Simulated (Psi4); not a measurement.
# Interaction calculation, with input and output: NH$_{5}$ (part 1 of 2)

NH$_{5}$, SMILES N.[H][H], computed with SAPT2/jun-cc-pVDZ, RHF (Psi4 1.11).

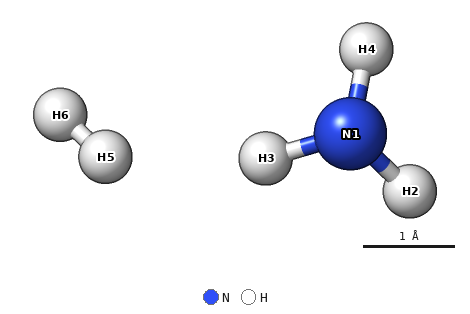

The input geometry (ball-and-stick view, seen on its broad side; atoms are numbered from 1 in the order of the input). Bond lengths as drawn: H–H 0.75 Å and H–N 1.01 Å.

Results in brief:

```tsv
quantity	value
outcome	converged
SCF energy	−57.327368 hartree
basis functions	43
hardware	1 thread of AMD EPYC (Zen 3), 24 GiB of memory available, shared host
wall time	3.3 s
peak memory	0.22 GiB
```

The input (job.inp):
```
memory 1600 mb

molecule geom {
  0 1
  N     -0.068160     0.242830     0.108060
  H      0.491930    -0.300470     0.753380
  H     -0.891960    -0.300620    -0.118350
  H      0.468190     0.358250    -0.743090
  --
  0 1
  H     -2.537480    -0.466990    -0.757590
  H     -2.755700    -0.631010    -1.452010
  symmetry c1
  no_reorient
  no_com
}

set {
  basis jun-cc-pVDZ
  scf_type df
  freeze_core true
}

energy_value, wavefunction = energy('sapt2', return_wfn=True)
print_variables()
```

Launched with:
```bash
psi4 job.inp job.out -n 1
```

The program's output:
```
Psi4 1.11 release

   => Loading Basis Set <=

    Name: JUN-CC-PVDZ
    Role: ORBITAL
    Keyword: BASIS

   => Loading Basis Set <=

    Name: JUN-CC-PVDZ
    Role: ORBITAL
    Keyword: BASIS

  //>>>>>>>>>>>>>>>>>>>>>>>>>>>>>>>>>>>//
  //              Dimer HF             //
  //<<<<<<<<<<<<<<<<<<<<<<<<<<<<<<<<<<<//

   => Loading Basis Set <=

    Name: JUN-CC-PVDZ
    Role: ORBITAL
    Keyword: BASIS

         ---------------------------------------------------------
                                   SCF
                              RHF Reference
                        1 Threads,   1525 MiB Core
         ---------------------------------------------------------

  ==> Geometry <==

    Molecular point group: c1
    Full point group: C1

    Geometry (in Angstrom), charge = 0, multiplicity = 1:

       Center              X                  Y                   Z               Mass
    ------------   -----------------  -----------------  -----------------  -----------------
         N           -0.068160000000     0.242830000000     0.108060000000    14.003074004430
         H            0.491930000000    -0.300470000000     0.753380000000     1.007825032230
         H           -0.891960000000    -0.300620000000    -0.118350000000     1.007825032230
         H            0.468190000000     0.358250000000    -0.743090000000     1.007825032230
         H           -2.537480000000    -0.466990000000    -0.757590000000     1.007825032230
         H           -2.755700000000    -0.631010000000    -1.452010000000     1.007825032230

  Running in c1 symmetry.

  Rotational constants: A =      6.51593  B =      0.85261  C =      0.83766 [cm^-1]
  Rotational constants: A = 195342.64636  B =  25560.65600  C =  25112.38038 [MHz]
  Nuclear repulsion =   16.309066088168837

  Charge       = 0
  Multiplicity = 1
  Electrons    = 12
  Nalpha       = 6
  Nbeta        = 6

  ==> Algorithm <==

  SCF Algorithm Type is DF.
  DIIS enabled.
  MOM disabled.
  Fractional occupation disabled.
  Guess Type is SAD.
  Energy threshold   = 1.00e-08
  Density threshold  = 1.00e-08
  Integral threshold = 1.00e-12

  ==> Primary Basis <==

  Basis Set: JUN-CC-PVDZ
    Blend: JUN-CC-PVDZ
    Number of shells: 23
    Number of basis functions: 43
    Number of Cartesian functions: 44
    Spherical Harmonics?: true
    Max angular momentum: 2

   => Loading Basis Set <=

    Name: (JUN-CC-PVDZ AUX)
    Role: JKFIT
    Keyword: DF_BASIS_SCF

  ==> Integral Setup <==

  DFHelper Memory: AOs need 0.003 GiB; user supplied 1.118 GiB.
  SCF_SUBTYPE=INCORE selected. In-core MEM_DF algorithm will be used.
  Using in-core AOs.

  ==> MemDFJK: Density-Fitted J/K Matrices <==

    J tasked:                   Yes
    K tasked:                   Yes
    wK tasked:                   No
    Memory [MiB]:              1144
    Algorithm:                 Core
    Schwarz Cutoff:           1E-12
    Mask sparsity (%):       0.0000
    Fitting Condition:        1E-10

   => Auxiliary Basis Set <=

  Basis Set: (JUN-CC-PVDZ AUX)
    Blend: JUN-CC-PVDZ-JKFIT
    Number of shells: 72
    Number of basis functions: 194
    Number of Cartesian functions: 216
    Spherical Harmonics?: true
    Max angular momentum: 3

  Minimum eigenvalue in the overlap matrix is 1.0747987367E-02.
  Reciprocal condition number of the overlap matrix is 2.0416899831E-03.
    Using symmetric orthogonalization.

  ==> Pre-Iterations <==

  SCF Guess: Superposition of Atomic Densities via on-the-fly atomic UHF (no occupation information).

   -------------------------
    Irrep   Nso     Nmo
   -------------------------
     A         43      43
   -------------------------
    Total      43      43
   -------------------------

  ==> Iterations <==

                           Total Energy        Delta E     RMS |[F,P]|

   @DF-RHF iter SAD:   -56.59425724907977   -5.65943e+01   0.00000e+00
   @DF-RHF iter   1:   -57.23668183585424   -6.42425e-01   9.94950e-03 DIIS/ADIIS
   @DF-RHF iter   2:   -57.30403220847609   -6.73504e-02   5.37469e-03 DIIS/ADIIS
   @DF-RHF iter   3:   -57.32670306987566   -2.26709e-02   6.36356e-04 DIIS/ADIIS
   @DF-RHF iter   4:   -57.32735395704737   -6.50887e-04   9.00212e-05 DIIS
   @DF-RHF iter   5:   -57.32736690066188   -1.29436e-05   1.68448e-05 DIIS
   @DF-RHF iter   6:   -57.32736760931363   -7.08652e-07   3.20463e-06 DIIS
   @DF-RHF iter   7:   -57.32736764639478   -3.70812e-08   6.16963e-07 DIIS
   @DF-RHF iter   8:   -57.32736764790490   -1.51012e-09   9.11987e-08 DIIS
   @DF-RHF iter   9:   -57.32736764794026   -3.53637e-11   2.70978e-08 DIIS
   @DF-RHF iter  10:   -57.32736764794315   -2.88480e-12   5.62834e-09 DIIS
  Energy and wave function converged.

  ==> Post-Iterations <==

    Orbital Energies [Eh]
    ---------------------

    Doubly Occupied:

       1A    -15.550064     2A     -1.141546     3A     -0.647148
       4A     -0.628736     5A     -0.586304     6A     -0.423040

    Virtual:

       7A      0.104561     8A      0.138691     9A      0.165553
      10A      0.177153    11A      0.217203    12A      0.321189
      13A      0.339411    14A      0.373764    15A      0.545176
      16A      0.855564    17A      0.869963    18A      0.956971
      19A      1.038671    20A      1.062040    21A      1.087826
      22A      1.136117    23A      1.276251    24A      1.308451
      25A      1.319722    26A      1.355317    27A      1.521567
      28A      1.748692    29A      1.887484    30A      1.940642
      31A      1.949876    32A      1.995768    33A      2.039149
      34A      2.102944    35A      2.343153    36A      2.391403
      37A      2.591214    38A      2.826208    39A      2.839028
      40A      3.035184    41A      3.301503    42A      3.326237
      43A      3.569526

    Final Occupation by Irrep:
              A
    DOCC [     6 ]
    NA   [     6 ]
    NB   [     6 ]

  @DF-RHF Final Energy:   -57.32736764794315

   => Energetics <=

    Nuclear Repulsion Energy =             16.3090660881688372
    One-Electron Energy =                -109.3191905954214604
    Two-Electron Energy =                  35.6827568593094782
    Total Energy =                        -57.3273676479431487

Computation Completed

Properties will be evaluated at   0.000000,   0.000000,   0.000000 [a0]

Properties computed using the SCF density matrix

 Multipole Moments:

 ------------------------------------------------------------------------------------
     Multipole            Electronic (a.u.)      Nuclear  (a.u.)        Total (a.u.)
 ------------------------------------------------------------------------------------

 L = 1.  Multiply by 2.5417464519 to convert [e a0] to [Debye]
 Dipole X            :         10.9218614          -10.7754829            0.1463785
 Dipole Y            :         -1.2920470            0.6783550           -0.6136920
 Dipole Z            :          2.6608271           -2.9503160           -0.2894890
 Magnitude           :                                                    0.6941530

 ------------------------------------------------------------------------------------

	total time  =          1 seconds =       0.02 minutes

  //>>>>>>>>>>>>>>>>>>>>>>>>>>>>>>>>>>>//
  //            Monomer A HF           //
  //<<<<<<<<<<<<<<<<<<<<<<<<<<<<<<<<<<<//

  ==> Geometry <==

    Molecular point group: c1
    Full point group: C1

    Geometry (in Angstrom), charge = 0, multiplicity = 1:

       Center              X                  Y                   Z               Mass
    ------------   -----------------  -----------------  -----------------  -----------------
         N           -0.068160000000     0.242830000000     0.108060000000    14.003074004430
         H            0.491930000000    -0.300470000000     0.753380000000     1.007825032230
         H           -0.891960000000    -0.300620000000    -0.118350000000     1.007825032230
         H            0.468190000000     0.358250000000    -0.743090000000     1.007825032230
      Gh(H)          -2.537480000000    -0.466990000000    -0.757590000000     1.007825032230
      Gh(H)          -2.755700000000    -0.631010000000    -1.452010000000     1.007825032230

  Running in c1 symmetry.

  Rotational constants: A =      6.51593  B =      0.85261  C =      0.83766 [cm^-1]
  Rotational constants: A = 195342.64636  B =  25560.65600  C =  25112.38038 [MHz]
  Nuclear repulsion =   11.945306870429269

  Charge       = 0
  Multiplicity = 1
  Electrons    = 10
  Nalpha       = 5
  Nbeta        = 5

  ==> Iterations <==

                           Total Energy        Delta E     RMS |[F,P]|

   @DF-RHF iter SAD:   -55.68722841521360   -5.56872e+01   0.00000e+00
   @DF-RHF iter   1:   -56.11889515968338   -4.31667e-01   9.73901e-03 DIIS/ADIIS
   @DF-RHF iter   2:   -56.18037346105393   -6.14783e-02   5.28650e-03 DIIS/ADIIS
   @DF-RHF iter   3:   -56.20213702837447   -2.17636e-02   5.95521e-04 DIIS/ADIIS
   @DF-RHF iter   4:   -56.20271352843333   -5.76500e-04   9.20183e-05 DIIS
   @DF-RHF iter   5:   -56.20272623463801   -1.27062e-05   1.62105e-05 DIIS
   @DF-RHF iter   6:   -56.20272688468987   -6.50052e-07   3.28173e-06 DIIS
   @DF-RHF iter   7:   -56.20272692581009   -4.11202e-08   6.15082e-07 DIIS
   @DF-RHF iter   8:   -56.20272692741459   -1.60450e-09   9.70782e-08 DIIS
   @DF-RHF iter   9:   -56.20272692745466   -4.00675e-11   3.04805e-08 DIIS
   @DF-RHF iter  10:   -56.20272692745773   -3.07665e-12   4.51474e-09 DIIS
  Energy and wave function converged.

  ==> Post-Iterations <==

    Final Occupation by Irrep:
              A
    DOCC [     5 ]
    NA   [     5 ]
    NB   [     5 ]

  @DF-RHF Final Energy:   -56.20272692745773

   => Energetics <=

    Nuclear Repulsion Energy =             11.9453068704292686
    One-Electron Energy =                 -99.5385551382420886
    Two-Electron Energy =                  31.3905213403550931
    Total Energy =                        -56.2027269274577321

Computation Completed

Properties will be evaluated at   0.000000,   0.000000,   0.000000 [a0]

Properties computed using the SCF density matrix

 Multipole Moments:

 ------------------------------------------------------------------------------------
     Multipole            Electronic (a.u.)      Nuclear  (a.u.)        Total (a.u.)
 ------------------------------------------------------------------------------------

 L = 1.  Multiply by 2.5417464519 to convert [e a0] to [Debye]
 Dipole X            :          0.9436525           -0.7728224            0.1708301
 Dipole Y            :         -3.3624687            2.7532743           -0.6091944
 Dipole Z            :         -1.4966616            1.2252228           -0.2714387
 Magnitude           :                                                    0.6884619

 ------------------------------------------------------------------------------------

	total time  =          0 seconds =       0.00 minutes

  //>>>>>>>>>>>>>>>>>>>>>>>>>>>>>>>>>>>//
  //            Monomer B HF           //
  //<<<<<<<<<<<<<<<<<<<<<<<<<<<<<<<<<<<//

  ==> Geometry <==

    Molecular point group: c1
    Full point group: C1

    Geometry (in Angstrom), charge = 0, multiplicity = 1:
```
